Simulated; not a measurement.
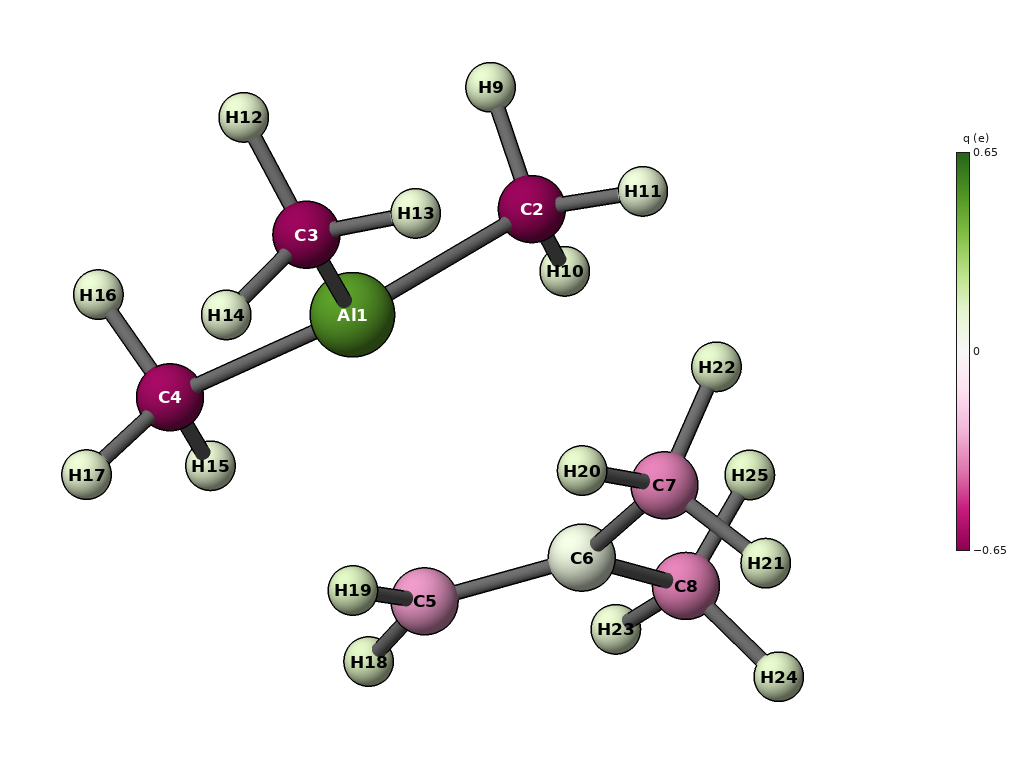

Atoms are coloured by their Mulliken charges. The geometry was computed by an optimisation with PBE0-D4/def2-TZVP. Level of theory: RKS PBE0-D4/def2-TZVP.

Which atom carries the highest charge (most positive or least negative)?

Al1 (0.49 e).

And the lowest?

C2, C3 (−0.62 e).

Give the Mulliken charges atom by atom.

```tsv
atom	value (e)
Al1	0.49
C2	−0.62
C3	−0.62
C4	−0.60
C5	−0.32
C6	0.08
C7	−0.37
C8	−0.37
H9	0.14
H10	0.13
H11	0.12
H12	0.13
H13	0.13
H14	0.13
H15	0.13
H16	0.13
H17	0.13
H18	0.15
H19	0.16
H20	0.15
H21	0.14
H22	0.15
H23	0.14
H24	0.14
H25	0.15
```

Mulliken values depend strongly on the basis set and can even reverse the polarity of a bond.

The PBE0-D4/def2-TZVP vibrational analysis behind this (25 atoms in its input) took 8.1 min on one NVIDIA H100 GPU, with 5 threads of AMD EPYC 7R13. The host and GPU were shared, so the time is rough. The program was a development build.
